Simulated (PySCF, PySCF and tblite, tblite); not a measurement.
**C₅H₄BBrO₂: a path driven as rotation about a bond, and NMR exchange**

How fast is rotation about a bond in C₅H₄BBrO₂ (`C#C[C@]1(Br)C=C1B(O)O`), and when do the exchanging lines merge?

Computed with tblite 0.8.0 (tight binding) and PySCF 2.14.0 (DFT, with response routines of our own); each step states its level. Atoms count from 0 throughout.

### Step 1. The starting structure

13 atoms, charge 0, multiplicity 1; geometry from: force field or distance geometry start.

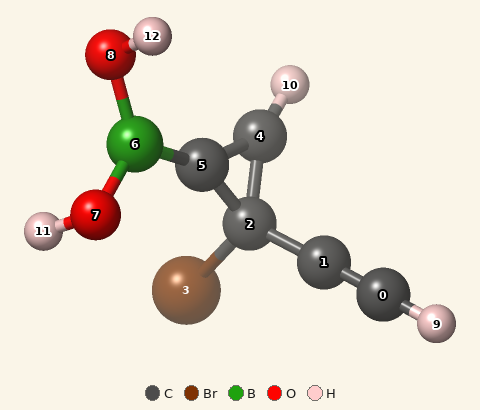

The starting geometry (carbon dark grey, bromine brown, boron green, oxygen red, hydrogen pink), atoms numbered.

### Step 2. GFN2-xTB relaxation, start minimum

What the job is given:

```
{"job": {"xc": "GFN2-xTB", "basis": "xTB", "kind": "relax"}, "charge": 0, "multiplicity": 1}
C     -2.689800    -1.157200    -0.658200
C     -1.939300    -0.285000    -0.316900
C     -0.999000     0.757100     0.124200
Br    -1.444300     1.887200     1.627700
C     -0.326500     1.391900    -0.914500
C      0.340200     0.450500    -0.043600
B      1.627100    -0.323000     0.392800
O      1.577700    -1.236300     1.537600
O      2.883900    -0.140500    -0.328900
H     -3.372800    -1.914600    -0.960200
H     -0.309600     2.076200    -1.764300
H      1.792000    -0.682900     2.319800
H      2.856200    -0.822900    -1.033300
```

Run with:

```sh
$ OMP_NUM_THREADS=1 python ens_run.py task.json out
```

This one command runs the whole study; its stages follow in the order run.

What it wrote:

```text
step      E/eV     max force
  0    -708.40334    6.397
  1    -709.39504    2.523
  2    -709.47779    4.662
  3    -709.67842    2.910
  4    -709.68315    3.272
  5    -709.77707    0.505
  6    -709.80403    0.387
  7    -709.83295    0.776
  8    -709.85921    0.612
  9    -709.88632    0.458
 10    -709.90383    0.358
 11    -709.91464    0.283
 12    -709.92377    0.333
 13    -709.93750    0.392
 14    -709.95820    0.588
 15    -709.98461    0.796
 16    -710.03353    0.672
 17    -710.09585    0.788
 18    -710.12429    1.762
 19    -710.17166    1.063
 20    -710.23378    0.719
 21    -710.30717    0.745
 22    -710.34954    0.683
 23    -710.39778    0.899
 24    -710.41754    1.974
 25    -710.48244    0.606
 26    -710.53471    0.721
 27    -710.59366    0.974
 28    -710.63055    0.888
 29    -710.66030    0.497
 30    -710.68000    0.445
 31    -710.70153    0.596
 32    -710.71886    0.488
 33    -710.72665    0.237
 34    -710.73378    0.190
 35    -710.73898    0.254
 36    -710.74212    0.226
 37    -710.74430    0.127
 38    -710.74630    0.131
 39    -710.74839    0.178
 40    -710.75054    0.144
 41    -710.75234    0.121
 42    -710.75350    0.125
 43    -710.75531    0.136
 44    -710.75748    0.159
 45    -710.75963    0.119
 46    -710.76123    0.116
 47    -710.76267    0.121
 48    -710.76413    0.156
 49    -710.76543    0.139
 50    -710.76652    0.098
 51    -710.76755    0.097
 52    -710.76860    0.105
 53    -710.76964    0.091
 54    -710.77059    0.078
 55    -710.77143    0.080
 56    -710.77229    0.078
 57    -710.77331    0.070
 58    -710.77441    0.100
 59    -710.77532    0.085
 60    -710.77587    0.050
 61    -710.77614    0.045
 62    -710.77633    0.045
 63    -710.77664    0.071
 64    -710.77713    0.084
 65    -710.77757    0.067
 66    -710.77781    0.032
 67    -710.77793    0.047
 68    -710.77798    0.113
 69    -710.77809    0.028
 70    -710.77819    0.039
 71    -710.77825    0.045
 72    -710.77829    0.030
 73    -710.77832    0.024
 74    -710.77839    0.039
 75    -710.77842    0.028
 76    -710.77843    0.009
 77    -710.77844    0.011
 78    -710.77846    0.024
 79    -710.77847    0.030
 80    -710.77850    0.025
 81    -710.77851    0.012
 82    -710.77853    0.020
 83    -710.77855    0.029
 84    -710.77858    0.026
 85    -710.77860    0.013
 86    -710.77861    0.008
 87    -710.77862    0.016
 88    -710.77863    0.022
 89    -710.77864    0.020
 90    -710.77866    0.010
 91    -710.77866    0.007
 92    -710.77867    0.013
 93    -710.77868    0.018
 94    -710.77870    0.022
 95    -710.77874    0.020
 96    -710.77878    0.017
 97    -710.77880    0.011
 98    -710.77882    0.009
 99    -710.77883    0.009
100    -710.77884    0.010
101    -710.77886    0.010
102    -710.77889    0.014
103    -710.77892    0.018
104    -710.77896    0.020
105    -710.77903    0.025
106    -710.77913    0.032
107    -710.77924    0.038
108    -710.77932    0.027
109    -710.77937    0.019
110    -710.77940    0.015
111    -710.77942    0.019
112    -710.77945    0.021
113    -710.77948    0.017
114    -710.77950    0.010
115    -710.77951    0.007
116    -710.77952    0.008
117    -710.77953    0.010
118    -710.77954    0.013
119    -710.77956    0.013
120    -710.77958    0.014
121    -710.77961    0.015
122    -710.77965    0.015
123    -710.77971    0.019
124    -710.77977    0.023
125    -710.77985    0.032
126    -710.77996    0.052
127    -710.78016    0.076
128    -710.78049    0.093
129    -710.77960    0.185
130    -710.78098    0.052
131    -710.78117    0.046
132    -710.78141    0.053
133    -710.78150    0.039
134    -710.78160    0.026
135    -710.78177    0.069
136    -710.78188    0.043
137    -710.78199    0.038
138    -710.78212    0.041
139    -710.78229    0.059
140    -710.78241    0.049
141    -710.78257    0.047
142    -710.78270    0.030
143    -710.78280    0.029
144    -710.78292    0.034
145    -710.78308    0.034
146    -710.78323    0.045
147    -710.78338    0.035
148    -710.78347    0.040
149    -710.78355    0.022
150    -710.78361    0.022
151    -710.78367    0.026
152    -710.78377    0.038
153    -710.78387    0.041
154    -710.78393    0.062
155    -710.78402    0.033
156    -710.78410    0.029
157    -710.78421    0.045
158    -710.78434    0.050
159    -710.78446    0.037
160    -710.78458    0.025
161    -710.78428    0.137
162    -710.78473    0.027
163    -710.78480    0.013
164    -710.78354    0.225
165    -710.78489    0.011
166    -710.78495    0.010
167    -710.78380    0.205
168    -710.78502    0.008
169    -710.78507    0.007
170    -710.78415    0.185
171    -710.78512    0.007
172    -710.78516    0.010
173    -710.78475    0.138
174    -710.78521    0.010
175    -710.78524    0.014
176    -710.78518    0.085
177    -710.78529    0.020
178    -710.78531    0.025
179    -710.78534    0.064
180    -710.78539    0.034
181    -710.78543    0.026
182    -710.78564    0.031
183    -710.78551    0.125
184    -710.78586    0.020
185    -710.78597    0.019
186    -710.78293    0.318
187    -710.78605    0.013
188    -710.78611    0.015
189    -710.78424    0.268
190    -710.78622    0.013
191    -710.78630    0.009
192    -710.78392    0.295
193    -710.78639    0.009
194    -710.78645    0.008
195    -710.78385    0.313
196    -710.78652    0.008
197    -710.78657    0.009
198    -710.78401    0.313
199    -710.78663    0.008
200    -710.78668    0.011
201    -710.78420    0.321
202    -710.78674    0.012
203    -710.78680    0.014
204    -710.78452    0.299
205    -710.78687    0.015
206    -710.78693    0.018
207    -710.78464    0.312
208    -710.78701    0.020
209    -710.78708    0.023
210    -710.78498    0.303
211    -710.78718    0.025
212    -710.78727    0.029
213    -710.78521    0.305
214    -710.78740    0.030
215    -710.78749    0.034
216    -710.78546    0.306
217    -710.78764    0.034
218    -710.78775    0.038
219    -710.78577    0.306
220    -710.78793    0.038
221    -710.78806    0.040
222    -710.78611    0.310
223    -710.78826    0.037
224    -710.78840    0.040
225    -710.78652    0.306
226    -710.78864    0.037
227    -710.78881    0.040
228    -710.78696    0.320
229    -710.78909    0.037
230    -710.78929    0.040
231    -710.78757    0.319
232    -710.78964    0.039
233    -710.78988    0.044
234    -710.78824    0.334
235    -710.79032    0.042
236    -710.79062    0.049
237    -710.78911    0.338
238    -710.79118    0.047
239    -710.79153    0.055
240    -710.79017    0.342
241    -710.79222    0.053
242    -710.79263    0.060
243    -710.79150    0.338
244    -710.79345    0.054
245    -710.79392    0.063
246    -710.79301    0.322
247    -710.79489    0.058
248    -710.79543    0.064
249    -710.79489    0.324
250    -710.79664    0.056
251    -710.79731    0.064
252    -710.79725    0.322
253    -710.79898    0.062
254    -710.79987    0.069
255    -710.80054    0.309
256    -710.80234    0.073
257    -710.80360    0.064
258    -710.80442    0.338
259    -710.80651    0.056
260    -710.80783    0.071
261    -710.80777    0.337
262    -710.80987    0.055
263    -710.81074    0.064
264    -710.80998    0.344
265    -710.81233    0.077
266    -710.81315    0.074
267    -710.81358    0.327
268    -710.81571    0.056
269    -710.81691    0.061
270    -710.81791    0.312
271    -710.82025    0.105
272    -710.82120    0.055
273    -710.82102    0.288
274    -710.82293    0.157
275    -710.82359    0.094
276    -710.82456    0.278
277    -710.82679    0.170
278    -710.82755    0.100
279    -710.82872    0.118
280    -710.82944    0.083
281    -710.83080    0.112
282    -710.83198    0.094
283    -710.83260    0.076
284    -710.83306    0.063
285    -710.83369    0.085
286    -710.83430    0.082
287    -710.83482    0.058
288    -710.83570    0.077
289    -710.83641    0.113
290    -710.83724    0.078
291    -710.83760    0.062
292    -710.83794    0.053
293    -710.83817    0.057
294    -710.83867    0.062
295    -710.83903    0.069
296    -710.83956    0.054
297    -710.84011    0.066
298    -710.84056    0.065
299    -710.84101    0.053
300    -710.84139    0.063
301    -710.84172    0.047
302    -710.84194    0.029
303    -710.84203    0.032
304    -710.84216    0.030
305    -710.84231    0.036
306    -710.84245    0.032
307    -710.84255    0.030
308    -710.84265    0.038
309    -710.84278    0.042
310    -710.84293    0.034
311    -710.84304    0.024
312    -710.84311    0.023
313    -710.84316    0.024
314    -710.84324    0.025
315    -710.84336    0.028
316    -710.84347    0.027
317    -710.84355    0.020
318    -710.84361    0.017
319    -710.84365    0.018
320    -710.84369    0.021
321    -710.84372    0.016
322    -710.84374    0.011
323    -710.84375    0.008
324    -710.84376    0.010
325    -710.84377    0.009
326    -710.84377    0.007
327    -710.84378    0.004
328    -710.84378    0.005
329    -710.84378    0.005
330    -710.84378    0.005
331    -710.84379    0.005
332    -710.84379    0.005
333    -710.84379    0.005
334    -710.84380    0.006
335    -710.84381    0.006
336    -710.84381    0.005
337    -710.84381    0.006
338    -710.84382    0.006
339    -710.84382    0.005
340    -710.84382    0.005
341    -710.84382    0.005
342    -710.84382    0.003
343    -710.84383    0.004
344    -710.84383    0.006
345    -710.84383    0.005
346    -710.84384    0.005
347    -710.84384    0.004
348    -710.84384    0.004
349    -710.84384    0.004
350    -710.84384    0.004
351    -710.84384    0.005
352    -710.84384    0.004
353    -710.84385    0.003
```

Hardware: 1 thread of Arm Neoverse V2, shared host.

Gain 2.441 eV; displacement 1.60 Å root mean square.

### Step 3. Relaxed scan, rotation

What the job is given:

```
{"job": {"xc": "GFN2-xTB", "basis": "xTB", "coordinate": [["t", [5, 6, 7, 11], 0.5], ["t", [8, 6, 7, 11], 0.5]], "kind": "drive"}, "charge": 0, "multiplicity": 1}
C     -3.026927    -0.817584    -0.006349
C     -2.038247    -0.169062    -0.205779
C     -0.898582     0.649103    -0.408787
Br    -1.156049     2.439691     0.491930
C     -0.016107     0.597528    -1.587521
C      0.513695     0.131509    -0.479207
B      1.665056    -0.367712     0.439531
O      2.440841    -1.372562     0.000140
O      1.889194     0.186558     1.653230
H     -3.880657    -1.405320     0.152284
H      0.063843     0.867134    -2.611264
H      3.129638    -1.634575     0.612837
H      1.309914     0.895778     1.931227
```

What it wrote:

```text
point  coordinate     E/eV
  0    -75.400     -710.81347
  1    -60.800     -710.72971
  2    -46.000     -710.61109
  3    -30.900     -710.48625
  4    -15.500     -710.38823
  5     -0.000     -710.34368
  6     15.500     -710.35942
  7     30.800     -710.42273
  8     45.800     -710.50843
  9     60.700     -710.58565
 10     75.400     -710.63882
 11     90.100     -710.65797
```

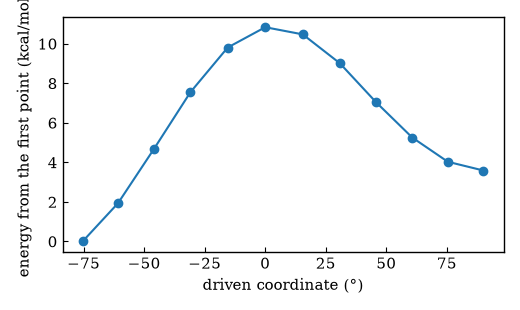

Energy along the scan.

### Step 4. Nudged elastic band, leg 1

Changed since step 3:

```diff
@@ -1,2 +1,2 @@
-{"job": {"xc": "GFN2-xTB", "basis": "xTB", "coordinate": [["t", [5, 6, 7, 11], 0.5], ["t", [8, 6, 7, 11], 0.5]], "kind": "drive"}, "charge": 0, "multiplicity": 1}
+{"job": {"xc": "GFN2-xTB", "basis": "xTB", "kind": "neb"}, "charge": 0, "multiplicity": 1}
 C     -3.026927    -0.817584    -0.006349
```

What it wrote:

```text
image   E - E0 / eV
  0       0.0000
  1       0.1231
  2       0.5003
  3       0.3861
  4       0.2108
  5       0.1848
  6       0.1820
```

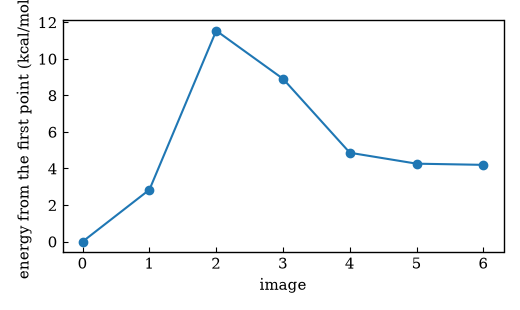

Energy along the band.

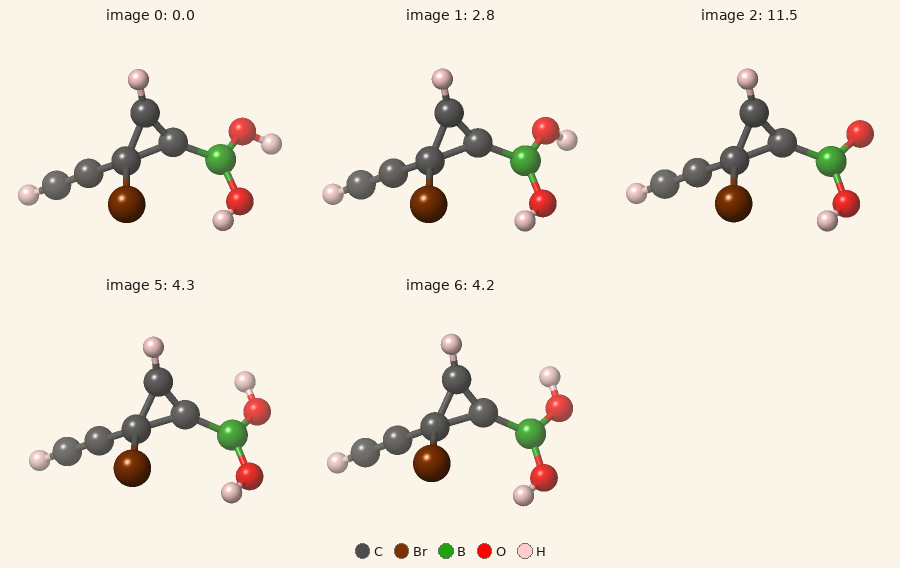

Images along the band, with energies in kcal/mol.

### Step 5. Saddle search, leg 1

What the job is given:

```
{"job": {"xc": "GFN2-xTB", "basis": "xTB", "kind": "saddle"}, "charge": 0, "multiplicity": 1}
C     -2.994198    -0.856122     0.000738
C     -2.001820    -0.208389    -0.186209
C     -0.868586     0.619588    -0.383869
Br    -1.165699     2.420576     0.490231
C      0.027501     0.562188    -1.551709
C      0.555319     0.125167    -0.429192
B      1.738136    -0.266224     0.523832
O      2.712046    -1.121659     0.129660
O      1.850449     0.359893     1.704794
H     -3.853210    -1.438571     0.149603
H      0.110834     0.815679    -2.579416
H      2.666744    -2.065131     0.216743
H      1.222483     1.053007     1.914794
```

What it wrote:

```text
step      E/eV     max force
  0    -710.34351   0.0551
  1    -710.34530   0.0761
  2    -710.34577   0.0363
  3    -710.34583   0.0614
  4    -710.34591   0.0144
  5    -710.34592   0.0196
  6    -710.34592   0.0000
lowest wavenumbers (cm-1): -633.8 27.8 46.8 74.5 121.2 202.3
```

Hardware: 1 thread of Arm Neoverse V2, shared host.

Point group C1; 1 imaginary mode, 634i cm⁻¹, carried by H11, O7. Steps downhill from it reached both ends.

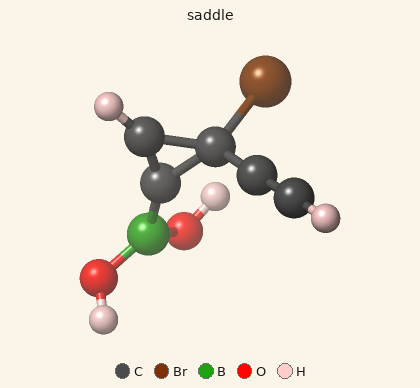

The saddle point.

### Step 6. Shieldings, start: PBE0/pcSseg-1

What the job is given:

```
{"job": {"kind": "nmr", "xc": "PBE0", "basis": "pcSseg-1", "pop": false}, "charge": 0, "multiplicity": 1}
C     -3.026927    -0.817584    -0.006349
C     -2.038247    -0.169062    -0.205779
C     -0.898582     0.649103    -0.408787
Br    -1.156049     2.439691     0.491930
C     -0.016107     0.597528    -1.587521
C      0.513695     0.131509    -0.479207
B      1.665056    -0.367712     0.439531
O      2.440841    -1.372562     0.000140
O      1.889194     0.186558     1.653230
H     -3.880657    -1.405320     0.152284
H      0.063843     0.867134    -2.611264
H      3.129638    -1.634575     0.612837
H      1.309914     0.895778     1.931227
```

What it wrote:

```text
coarse grid: 58664 points
cycle   1  E = -2941.1641295423  dE =  4.104e-01  |g| = 1.116e+00  |ddm| = 3.769e+00
cycle   2  E = -2941.0276352062  dE =  1.365e-01  |g| = 1.290e+00  |ddm| = 1.611e+00
cycle   3  E = -2941.3082628625  dE = -2.806e-01  |g| = 2.731e-01  |ddm| = 1.114e+00
cycle   4  E = -2941.3180720850  dE = -9.809e-03  |g| = 1.554e-01  |ddm| = 3.325e-01
cycle   5  E = -2941.3238025091  dE = -5.730e-03  |g| = 2.973e-02  |ddm| = 1.375e-01
cycle   6  E = -2941.3239766638  dE = -1.742e-04  |g| = 6.303e-03  |ddm| = 2.639e-02
cycle   7  E = -2941.3239865848  dE = -9.921e-06  |g| = 1.734e-03  |ddm| = 1.204e-02
final grid: 124232 points
cycle   8  E = -2941.3240004113  dE =  6.044e-07  |g| = 2.538e-03  |ddm| = 7.134e-03
cycle   9  E = -2941.3239987458  dE =  1.666e-06  |g| = 3.765e-03  |ddm| = 8.321e-03
cycle  10  E = -2941.3240019068  dE = -3.161e-06  |g| = 3.451e-04  |ddm| = 4.627e-03
cycle  11  E = -2941.3240019342  dE = -2.735e-08  |g| = 5.472e-05  |ddm| = 3.899e-04
cycle  12  E = -2941.3240019349  dE = -7.021e-10  |g| = 1.916e-05  |ddm| = 8.116e-05
converged SCF energy = -2941.3240019349

GIAO shielding tensors (ppm)
atom      isotropic    diamagn.    paramagn.     s11        s22        s33       span
  0 C      108.166     257.916    -149.750     42.398     55.899    226.202    183.804
  1 C       96.320     252.640    -156.320    -11.053      0.032    299.981    311.034
  2 C      137.194     242.674    -105.481     85.559     94.099    231.923    146.364
  3 Br    1747.865    3122.248   -1374.382    705.873   1545.987   2991.736   2285.864
  4 C       46.238     256.333    -210.094    -88.411     58.967    168.158    256.570
  5 C       48.773     252.442    -203.669    -79.446     43.399    182.365    261.811
  6 B       76.539     193.597    -117.058     56.026     76.738     96.854     40.827
  7 O      212.926     383.847    -170.921    112.405    244.894    281.478    169.073
  8 O      210.373     386.092    -175.719     93.226    252.036    285.856    192.630
  9 H       29.591      33.730      -4.139     24.514     25.278     38.981     14.467
 10 H       23.621      32.560      -8.939     20.784     24.595     25.484      4.700
 11 H       27.137      28.093      -0.956     21.289     22.823     37.301     16.012
 12 H       26.408      31.629      -5.221     18.942     25.030     35.251     16.310
```

Wall time 23 s (1 thread of Arm Neoverse V2, shared host); peak memory 1 GiB.

In short: HOMO -7.46 eV, LUMO -1.38 eV; dipole 1.59 D.

### Step 7. Shieldings, saddle of leg 1: PBE0/pcSseg-1

What the job is given:

```
{"job": {"kind": "nmr", "xc": "PBE0", "basis": "pcSseg-1", "pop": false}, "charge": 0, "multiplicity": 1}
C     -2.935981    -0.912128    -0.003559
C     -1.977830    -0.216853    -0.194950
C     -0.872798     0.648755    -0.391375
Br    -1.220334     2.439665     0.476513
C      0.031520     0.613079    -1.553278
C      0.562686     0.184720    -0.429596
B      1.727109    -0.255456     0.522009
O      2.619065    -1.200280     0.132404
O      1.900249     0.375543     1.692451
H     -3.764854    -1.536117     0.148228
H      0.118824     0.878796    -2.577488
H      2.490060    -2.129454     0.273990
H      1.322282     1.109730     1.904651
```

What it wrote:

```text
coarse grid: 58664 points
cycle   1  E = -2941.1383151032  dE =  4.205e-01  |g| = 1.139e+00  |ddm| = 3.775e+00
cycle   2  E = -2940.9675469725  dE =  1.708e-01  |g| = 1.372e+00  |ddm| = 1.801e+00
cycle   3  E = -2941.2897312022  dE = -3.222e-01  |g| = 2.880e-01  |ddm| = 1.288e+00
cycle   4  E = -2941.3011532041  dE = -1.142e-02  |g| = 1.568e-01  |ddm| = 3.444e-01
cycle   5  E = -2941.3068583516  dE = -5.705e-03  |g| = 3.603e-02  |ddm| = 1.434e-01
cycle   6  E = -2941.3071205467  dE = -2.622e-04  |g| = 9.038e-03  |ddm| = 3.240e-02
cycle   7  E = -2941.3071389755  dE = -1.843e-05  |g| = 2.563e-03  |ddm| = 1.400e-02
cycle   8  E = -2941.3071401804  dE = -1.205e-06  |g| = 8.584e-04  |ddm| = 2.789e-03
final grid: 124232 points
cycle   9  E = -2941.3070669133  dE =  8.902e-08  |g| = 1.256e-03  |ddm| = 4.156e-03
cycle  10  E = -2941.3070664193  dE =  4.940e-07  |g| = 1.989e-03  |ddm| = 3.118e-03
cycle  11  E = -2941.3070672503  dE = -8.310e-07  |g| = 2.224e-04  |ddm| = 1.792e-03
cycle  12  E = -2941.3070672625  dE = -1.214e-08  |g| = 4.077e-05  |ddm| = 2.509e-04
cycle  13  E = -2941.3070672628  dE = -3.402e-10  |g| = 1.468e-05  |ddm| = 4.172e-05
converged SCF energy = -2941.3070672628

GIAO shielding tensors (ppm)
atom      isotropic    diamagn.    paramagn.     s11        s22        s33       span
  0 C      108.640     257.998    -149.358     43.571     56.111    226.240    182.669
  1 C       96.014     253.109    -157.095    -11.195     -0.747    299.984    311.179
  2 C      137.011     242.426    -105.415     85.710     94.177    231.146    145.437
  3 Br    1753.138    3122.166   -1369.028    724.948   1545.799   2988.666   2263.717
  4 C       46.414     256.161    -209.747    -87.103     59.078    167.267    254.370
  5 C       48.053     254.565    -206.512    -79.666     42.745    181.080    260.745
  6 B       74.065     192.974    -118.908     54.794     73.388     94.014     39.220
  7 O      250.204     386.433    -136.229    173.103    258.294    319.216    146.114
  8 O      172.738     384.770    -212.032     15.969    223.667    278.578    262.610
  9 H       29.610      33.867      -4.257     24.555     25.294     38.982     14.427
 10 H       23.668      32.727      -9.059     20.856     24.685     25.463      4.606
 11 H       28.857      30.281      -1.424     21.900     23.369     41.301     19.400
 12 H       25.613      31.233      -5.620     19.034     25.238     32.567     13.533
```

It took 32 s on 1 thread of Arm Neoverse V2, shared host; peak memory 0.93 GiB.

In short: HOMO -7.45 eV, LUMO -1.52 eV; dipole 2.33 D.

The fields below are evaluated on a grid from the run's orbitals.

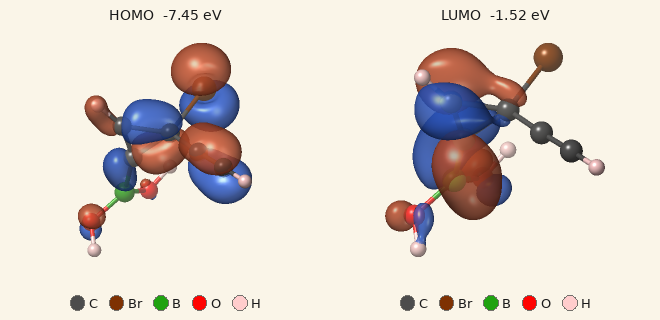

PBE0/pcSseg-1 orbitals near the gap, drawn at the value that encloses 70 % of each; the two colours are the two signs.

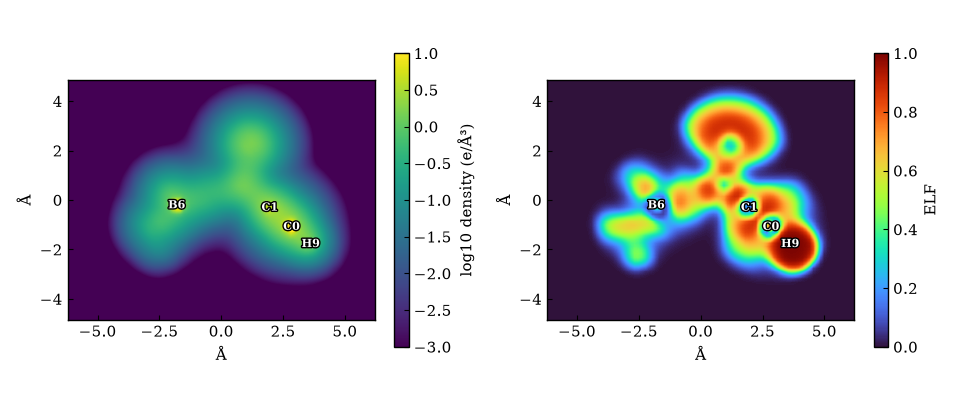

Density (left) and ELF (right) in a plane through or near 4 of the atoms.

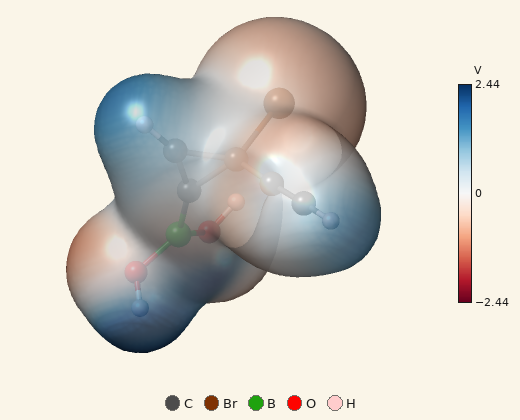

Electrostatic potential on the surface of density 0.002 e/bohr³; red is low, blue high. It runs from -1.26 V near O8 to 2.44 V near H11.

(Continued in part 2 of 2.)
